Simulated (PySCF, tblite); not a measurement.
# CH₃O−: metal-cation adducts, part 3 of 3

tblite 0.8.0 and PySCF 2.14.0. Atoms count from 0. The steps go on from the part before.

### 21 Harmonic vibrations (CH₃NaO): PBE0-D3(BJ)/ma-def2-SVP

The job: settings as JSON, then the geometry in Å.

```
{"job": {"xc": "PBE0", "basis": "ma-def2-SVP", "d3": "d3bj", "grid": 2, "kind": "hessian"}, "charge": 0, "multiplicity": 1}
C      0.086545     0.025776    -0.063786
O      1.373592    -0.406250    -0.078939
H     -0.190623     0.577236     0.870096
H     -0.161172     0.728246    -0.899498
H     -0.663382    -0.800526    -0.146965
Na     3.265565    -0.911746    -0.102405
```

What it wrote:

```text
coarse grid: 5656 points
cycle   1  E = -276.8630563745  dE =  1.002e-01  |g| = 8.579e-01  |ddm| = 2.137e+00
cycle   2  E = -272.8305674109  dE =  4.032e+00  |g| = 2.877e+00  |ddm| = 3.416e+00
cycle   3  E = -277.0017361192  dE = -4.171e+00  |g| = 2.763e-01  |ddm| = 3.283e+00
cycle   4  E = -277.0221456467  dE = -2.041e-02  |g| = 1.039e-01  |ddm| = 3.972e-01
cycle   5  E = -277.0242818543  dE = -2.136e-03  |g| = 3.492e-02  |ddm| = 1.057e-01
cycle   6  E = -277.0245397363  dE = -2.579e-04  |g| = 7.572e-03  |ddm| = 3.104e-02
cycle   7  E = -277.0245530556  dE = -1.332e-05  |g| = 1.509e-03  |ddm| = 6.716e-03
cycle   8  E = -277.0245535214  dE = -4.658e-07  |g| = 1.004e-04  |ddm| = 1.431e-03
final grid: 49848 points
cycle   9  E = -277.0558015423  dE = -1.043e-05  |g| = 6.595e-03  |ddm| = 1.610e-02
cycle  10  E = -277.0557884160  dE =  1.313e-05  |g| = 1.065e-02  |ddm| = 1.070e-02
cycle  11  E = -277.0558096634  dE = -2.125e-05  |g| = 1.093e-03  |ddm| = 7.421e-03
cycle  12  E = -277.0558099526  dE = -2.892e-07  |g| = 1.288e-04  |ddm| = 1.017e-03
cycle  13  E = -277.0558099565  dE = -3.895e-09  |g| = 1.383e-05  |ddm| = 1.505e-04
cycle  14  E = -277.0558099565  dE = -5.582e-11  |g| = 1.139e-06  |ddm| = 2.645e-05
converged SCF energy = -277.0558099565

mode    cm-1
  1     111.8
  2     112.1
  3     462.6
  4    1178.5
  5    1178.6
  6    1255.4
  7    1461.8
  8    1461.9
  9    1468.7
 10    2863.1
 11    2889.2
 12    2893.9
ZPE 103.701  H(298)-E 118.197  G(298)-E 34.561 kJ/mol  S 280.52 J/(mol K)
```

Wall time 18 s (1 thread of Arm Neoverse V2, shared host); peak memory 0.96 GiB.

Zero-point energy 103.70 kJ/mol (xTB gave 100.34).

### 22 Single point (CH3NaO): PBE0-D3(BJ)/ma-def2-TZVP

Geometry: PBE0-D3(BJ)/ma-def2-SVP.

The job: settings as JSON, then the geometry in Å.

```
{"job": {"kind": "sp", "xc": "PBE0", "basis": "ma-def2-TZVP", "d3": "d3bj", "grid": 2}, "charge": 0, "multiplicity": 1}
C      0.086545     0.025776    -0.063786
O      1.373592    -0.406250    -0.078939
H     -0.190623     0.577236     0.870096
H     -0.161172     0.728246    -0.899498
H     -0.663382    -0.800526    -0.146965
Na     3.265565    -0.911746    -0.102405
```

What it wrote:

```text
coarse grid: 5656 points
cycle   1  E = -277.0621366302  dE =  1.308e-01  |g| = 9.430e-01  |ddm| = 1.562e+00
cycle   2  E = -272.3254571794  dE =  4.737e+00  |g| = 2.862e+00  |ddm| = 1.417e+01
cycle   3  E = -277.1820016198  dE = -4.857e+00  |g| = 4.938e-01  |ddm| = 1.415e+01
cycle   4  E = -277.2359005977  dE = -5.390e-02  |g| = 1.848e-01  |ddm| = 3.681e-01
cycle   5  E = -277.2417727252  dE = -5.872e-03  |g| = 6.079e-02  |ddm| = 1.500e-01
cycle   6  E = -277.2425406976  dE = -7.680e-04  |g| = 1.615e-02  |ddm| = 4.652e-02
cycle   7  E = -277.2425996154  dE = -5.892e-05  |g| = 4.114e-03  |ddm| = 1.178e-02
cycle   8  E = -277.2426023318  dE = -2.716e-06  |g| = 1.109e-03  |ddm| = 2.459e-03
final grid: 49848 points
cycle   9  E = -277.2404579345  dE = -2.404e-05  |g| = 7.721e-03  |ddm| = 2.700e-02
cycle  10  E = -277.2404405847  dE =  1.735e-05  |g| = 1.257e-02  |ddm| = 9.094e-03
cycle  11  E = -277.2404674660  dE = -2.688e-05  |g| = 1.358e-03  |ddm| = 6.737e-03
cycle  12  E = -277.2404678368  dE = -3.707e-07  |g| = 2.498e-04  |ddm| = 1.037e-03
cycle  13  E = -277.2404678508  dE = -1.406e-08  |g| = 4.409e-05  |ddm| = 1.883e-04
cycle  14  E = -277.2404678512  dE = -3.545e-10  |g| = 8.314e-06  |ddm| = 3.077e-05
converged SCF energy = -277.2404678512
```

Run time: 1.4 s. Hardware: 1 thread of Arm Neoverse V2, shared host.

### 23 Metal-cation adducts: PBE0-D3(BJ)/ma-def2-TZVP

This step combines the energies above: geometries from PBE0-D3(BJ)/ma-def2-SVP, zero-point and thermal terms from PBE0-D3(BJ)/ma-def2-SVP.

The job: settings as JSON, then the geometry in Å.

```
{"job": {"kind": "mc", "partners": ["Al+", "Ca2+", "Na+"], "geom": {"xc": "PBE0", "basis": "ma-def2-SVP", "d3": "d3bj", "grid": 1}, "hess": 1, "level": {"xc": "PBE0", "basis": "ma-def2-TZVP", "d3": "d3bj"}}, "charge": -1, "multiplicity": 1}
C      0.044412    -0.004063    -0.011430
O      1.345131    -0.178776    -0.155905
H     -0.299877     0.463597     0.980098
H     -0.467064     0.676528    -0.783149
H     -0.605627    -0.950135    -0.064034
```

Output (the driver's rows laid out field by field):

```text
metal-cation adducts, PBE0-D3(BJ)/ma-def2-TZVP // PBE0-D3(BJ)/ma-def2-SVP

row 1
  formula                 CH3AlO
  charge                  0
  multiplicity            1
  smiles                  C[O-].[Al+]
  kept                    yes
  pieces                  1
  point_group             C3v
  partner                 Al+
  start_atom              1
  bound_to                1 O 1.701
  nearest                 1 O 1.701
  parent_bonds_kept       yes
  electronic              934.68
  enthalpy                920.62
  free_energy             889.64
  partner_charge          0.426

row 2
  formula                 CH3CaO
  charge                  1
  multiplicity            1
  smiles                  C[O-].[Ca+2]
  kept                    yes
  pieces                  1
  point_group             C3v
  partner                 Ca2+
  start_atom              1
  bound_to                1 O 1.896
  nearest                 1 O 1.896
  parent_bonds_kept       yes
  electronic              1428.31
  enthalpy                1414.48
  free_energy             1382.41
  partner_charge          1.942

row 3
  formula                 CH3NaO
  charge                  0
  multiplicity            1
  smiles                  C[O-].[Na+]
  kept                    yes
  pieces                  1
  point_group             Cs
  partner                 Na+
  start_atom              1
  bound_to                1 O 1.958
  nearest                 1 O 1.958
  parent_bonds_kept       yes
  electronic              629.93
  enthalpy                620.47
  free_energy             594.2
  partner_charge          0.908
```

Wall time 99 s (1 thread of Arm Neoverse V2, shared host).

Some single points behind these values are not shown above.

Energy given off on binding (kJ/mol, gas phase, 298 K for the thermal columns):

```csv
partner,nearest atom,electronic,enthalpy,free energy
Al+,"O1, 1.70 Å",934.7,920.6,889.6
Ca2+,"O1, 1.90 Å",1428.3,1414.5,1382.4
Na+,"O1, 1.96 Å",629.9,620.5,594.2
```

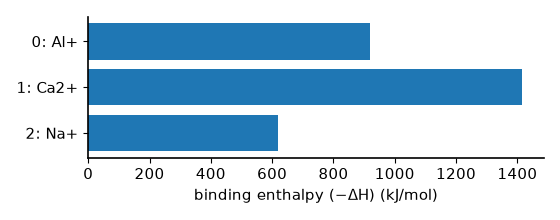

Energy given off on binding, as enthalpies.

### 24 Single point (CH3O−): HF/def2-SV(P)

Geometry: PBE0-D3(BJ)/ma-def2-SVP.

The job: settings as JSON, then the geometry in Å.

```
{"job": {"kind": "sp", "xc": "HF", "basis": "def2-SV(P)", "grid": 2}, "charge": -1, "multiplicity": 1}
C      0.044412    -0.004063    -0.011430
O      1.345131    -0.178776    -0.155905
H     -0.299877     0.463597     0.980098
H     -0.467064     0.676528    -0.783149
H     -0.605627    -0.950135    -0.064034
```

What it wrote:

```text
final grid: 38536 points
cycle   1  E = -114.1664438586  dE =  2.783e-02  |g| = 7.656e-01  |ddm| = 1.935e+00
cycle   2  E = -114.2347098281  dE = -6.827e-02  |g| = 5.429e-01  |ddm| = 1.425e+00
cycle   3  E = -114.2902683946  dE = -5.556e-02  |g| = 3.785e-02  |ddm| = 5.715e-01
cycle   4  E = -114.2908065652  dE = -5.382e-04  |g| = 7.438e-03  |ddm| = 6.884e-02
cycle   5  E = -114.2908307980  dE = -2.423e-05  |g| = 3.024e-03  |ddm| = 1.231e-02
cycle   6  E = -114.2908343737  dE = -3.576e-06  |g| = 8.726e-04  |ddm| = 5.295e-03
cycle   7  E = -114.2908348513  dE = -4.776e-07  |g| = 1.606e-04  |ddm| = 2.442e-03
cycle   8  E = -114.2908348724  dE = -2.105e-08  |g| = 2.615e-05  |ddm| = 7.174e-04
cycle   9  E = -114.2908348729  dE = -5.256e-10  |g| = 4.542e-06  |ddm| = 1.139e-04
converged SCF energy = -114.2908348729
```

It took 0.11 s on 1 thread of Arm Neoverse V2, shared host.

### 25 Single point (CH3AlO): HF/def2-SV(P)

Geometry: PBE0-D3(BJ)/ma-def2-SVP.

The job: settings as JSON, then the geometry in Å.

```
{"job": {"kind": "sp", "xc": "HF", "basis": "def2-SV(P)", "grid": 2}, "charge": 0, "multiplicity": 1}
C      0.010058    -0.010514    -0.011336
O      1.363663    -0.261273    -0.147036
H     -0.210865     0.462509     0.961658
H     -0.350367     0.666930    -0.805366
H     -0.575463    -0.944615    -0.073148
Al     3.028469    -0.567036    -0.318725
```

What it wrote:

```text
final grid: 50424 points
cycle   1  E = -356.1711255110  dE =  1.383e-01  |g| = 5.733e-01  |ddm| = 2.108e+00
cycle   2  E = -356.2175517627  dE = -4.643e-02  |g| = 4.055e-01  |ddm| = 6.869e-01
cycle   3  E = -356.2488136924  dE = -3.126e-02  |g| = 4.314e-02  |ddm| = 2.781e-01
cycle   4  E = -356.2496485851  dE = -8.349e-04  |g| = 1.094e-02  |ddm| = 9.292e-02
cycle   5  E = -356.2497064499  dE = -5.786e-05  |g| = 3.157e-03  |ddm| = 2.495e-02
cycle   6  E = -356.2497121724  dE = -5.722e-06  |g| = 5.620e-04  |ddm| = 9.252e-03
cycle   7  E = -356.2497124290  dE = -2.567e-07  |g| = 9.367e-05  |ddm| = 1.980e-03
cycle   8  E = -356.2497124344  dE = -5.338e-09  |g| = 1.602e-05  |ddm| = 2.255e-04
converged SCF energy = -356.2497124344
```

Wall time 0.16 s (1 thread of Arm Neoverse V2, shared host).

### 26 Single point (CH₃CaO+): HF/def2-SV(P)

Geometry: PBE0-D3(BJ)/ma-def2-SVP.

The job: settings as JSON, then the geometry in Å.

```
{"job": {"kind": "sp", "xc": "HF", "basis": "def2-SV(P)", "grid": 2}, "charge": 1, "multiplicity": 1}
C      0.062705    -0.047013     0.013214
O      1.429935    -0.252767    -0.192873
H     -0.123989     0.359834     1.020960
H     -0.340579     0.665669    -0.725225
H     -0.494259    -0.993827    -0.083488
Ca     3.284753    -0.531689    -0.472711
```

What it wrote:

```text
final grid: 51608 points
cycle   1  E = -790.7854590687  dE =  3.519e-01  |g| = 6.878e-01  |ddm| = 3.053e+00
cycle   2  E = -790.8415703266  dE = -5.611e-02  |g| = 5.261e-01  |ddm| = 7.996e-01
cycle   3  E = -790.8935030355  dE = -5.193e-02  |g| = 4.432e-02  |ddm| = 3.764e-01
cycle   4  E = -790.8943124362  dE = -8.094e-04  |g| = 1.382e-02  |ddm| = 6.917e-02
cycle   5  E = -790.8943789835  dE = -6.655e-05  |g| = 2.859e-03  |ddm| = 1.934e-02
cycle   6  E = -790.8943838899  dE = -4.906e-06  |g| = 7.317e-04  |ddm| = 6.335e-03
cycle   7  E = -790.8943842220  dE = -3.321e-07  |g| = 1.734e-04  |ddm| = 1.604e-03
cycle   8  E = -790.8943842396  dE = -1.759e-08  |g| = 3.031e-05  |ddm| = 3.567e-04
cycle   9  E = -790.8943842402  dE = -5.791e-10  |g| = 6.395e-06  |ddm| = 6.691e-05
converged SCF energy = -790.8943842402
```

Run time: 0.2 s. Hardware: 1 thread of Arm Neoverse V2, shared host.

### 27 Single point (Ca (+2)): HF/def2-SV(P)

Geometry: atom.

The job: settings as JSON, then the geometry in Å.

```
{"job": {"kind": "sp", "xc": "HF", "basis": "def2-SV(P)", "grid": 2}, "charge": 2, "multiplicity": 1}
Ca     0.000000     0.000000     0.000000
```

What it wrote:

```text
final grid: 13080 points
cycle   1  E = -676.0567553210  dE =  5.581e-01  |g| = 6.429e-02  |ddm| = 2.392e+00
cycle   2  E = -676.0581696018  dE = -1.414e-03  |g| = 6.732e-03  |ddm| = 7.706e-02
cycle   3  E = -676.0581851905  dE = -1.559e-05  |g| = 1.160e-04  |ddm| = 8.852e-03
cycle   4  E = -676.0581851940  dE = -3.487e-09  |g| = 7.427e-06  |ddm| = 1.888e-04
converged SCF energy = -676.0581851940
```

Run time: 0.03 s. Hardware: 1 thread of Arm Neoverse V2, shared host.

### 28 Single point (CH3NaO): HF/def2-SV(P)

Geometry: PBE0-D3(BJ)/ma-def2-SVP.

The job: settings as JSON, then the geometry in Å.

```
{"job": {"kind": "sp", "xc": "HF", "basis": "def2-SV(P)", "grid": 2}, "charge": 0, "multiplicity": 1}
C      0.086545     0.025776    -0.063786
O      1.373592    -0.406250    -0.078939
H     -0.190623     0.577236     0.870096
H     -0.161172     0.728246    -0.899498
H     -0.663382    -0.800526    -0.146965
Na     3.265565    -0.911746    -0.102405
```

What it wrote:

```text
final grid: 49848 points
cycle   1  E = -276.0627555927  dE =  2.956e-03  |g| = 7.037e-01  |ddm| = 2.007e+00
cycle   2  E = -276.1131292094  dE = -5.037e-02  |g| = 5.270e-01  |ddm| = 9.523e-01
cycle   3  E = -276.1654659478  dE = -5.234e-02  |g| = 3.421e-02  |ddm| = 4.173e-01
cycle   4  E = -276.1658774997  dE = -4.116e-04  |g| = 8.223e-03  |ddm| = 4.612e-02
cycle   5  E = -276.1658983643  dE = -2.086e-05  |g| = 1.870e-03  |ddm| = 1.136e-02
cycle   6  E = -276.1658998482  dE = -1.484e-06  |g| = 4.114e-04  |ddm| = 3.155e-03
cycle   7  E = -276.1658999586  dE = -1.104e-07  |g| = 8.403e-05  |ddm| = 1.179e-03
cycle   8  E = -276.1658999636  dE = -4.959e-09  |g| = 1.608e-05  |ddm| = 2.474e-04
converged SCF energy = -276.1658999636
```

It took 0.15 s on 1 thread of Arm Neoverse V2, shared host.

### 29 Metal-cation adducts: HF/def2-SV(P)

This step combines the energies above: geometries from PBE0-D3(BJ)/ma-def2-SVP, zero-point and thermal terms from PBE0-D3(BJ)/ma-def2-SVP.

The job: settings as JSON, then the geometry in Å.

```
{"job": {"kind": "mc", "partners": ["Al+", "Ca2+", "Na+"], "geom": {"xc": "PBE0", "basis": "ma-def2-SVP", "d3": "d3bj", "grid": 1}, "hess": 1, "level": {"xc": "HF", "basis": "def2-SV(P)"}}, "charge": -1, "multiplicity": 1}
C      0.044412    -0.004063    -0.011430
O      1.345131    -0.178776    -0.155905
H     -0.299877     0.463597     0.980098
H     -0.467064     0.676528    -0.783149
H     -0.605627    -0.950135    -0.064034
```

Output (the driver's rows laid out field by field):

```text
metal-cation adducts, HF/def2-SV(P) // PBE0-D3(BJ)/ma-def2-SVP

row 1
  formula                 CH3AlO
  charge                  0
  multiplicity            1
  smiles                  C[O-].[Al+]
  kept                    yes
  pieces                  1
  point_group             C3v
  partner                 Al+
  start_atom              1
  bound_to                1 O 1.701
  nearest                 1 O 1.701
  parent_bonds_kept       yes
  electronic              981.38
  enthalpy                967.32
  free_energy             936.34
  partner_charge          0.487

row 2
  formula                 CH3CaO
  charge                  1
  multiplicity            1
  smiles                  C[O-].[Ca+2]
  kept                    yes
  pieces                  1
  point_group             C3v
  partner                 Ca2+
  start_atom              1
  bound_to                1 O 1.896
  nearest                 1 O 1.896
  parent_bonds_kept       yes
  electronic              1431.85
  enthalpy                1418.03
  free_energy             1385.96
  partner_charge          1.941

row 3
  formula                 CH3NaO
  charge                  0
  multiplicity            1
  smiles                  C[O-].[Na+]
  kept                    yes
  pieces                  1
  point_group             Cs
  partner                 Na+
  start_atom              1
  bound_to                1 O 1.958
  nearest                 1 O 1.958
  parent_bonds_kept       yes
  electronic              686.93
  enthalpy                677.46
  free_energy             651.2
  partner_charge          0.917
```

Run time: 0.9 s. Hardware: 1 thread of Arm Neoverse V2, shared host.

Some single points behind these values are not shown above.

Energy given off on binding (kJ/mol, gas phase, 298 K for the thermal columns):

```csv
partner,nearest atom,electronic,enthalpy,free energy
Al+,"O1, 1.70 Å",981.4,967.3,936.3
Ca2+,"O1, 1.90 Å",1431.8,1418.0,1386.0
Na+,"O1, 1.96 Å",686.9,677.5,651.2
```

### 30 What came out

What follows sums up all 3 parts.

```
                                               quantity                     value
              strongest single infrared mode (GFN2-xTB)     2068 cm⁻¹, 636 km/mol
                           zero-point energy (GFN2-xTB)             20.8 kcal/mol
                                            point group                       C3v
                   rotational constants (main isotopes)  157.57, 28.21, 28.21 GHz
 binding enthalpy (−ΔH), Al+ (PBE0-D3(BJ)/ma-def2-TZVP)              920.6 kJ/mol
binding enthalpy (−ΔH), Ca2+ (PBE0-D3(BJ)/ma-def2-TZVP)             1414.5 kJ/mol
 binding enthalpy (−ΔH), Na+ (PBE0-D3(BJ)/ma-def2-TZVP)              620.5 kJ/mol
            binding enthalpy (−ΔH), Al+ (HF/def2-SV(P))              967.3 kJ/mol
           binding enthalpy (−ΔH), Ca2+ (HF/def2-SV(P))             1418.0 kJ/mol
```

What this shows: No mode is imaginary among the 9: a minimum at this level. Unscaled tight-binding wavenumbers are off by several per cent, some by more. Its intensities can rank the bands wrongly. The optimisation took 3 steps and gained 0.021 eV; among the close pairs (by a distance rule), C0–O1 changed most, from 1.294 to 1.320 Å (PBE0/ma-def2-SVP). At PBE0-D3(BJ)/ma-def2-TZVP the binding enthalpy (−ΔH) runs from 620.5 kJ/mol (Na+) to 1414.5 kJ/mol (Ca2+). At HF/def2-SV(P) the binding enthalpy (−ΔH) runs from 677.5 kJ/mol (Na+) to 1418.0 kJ/mol (Ca2+).
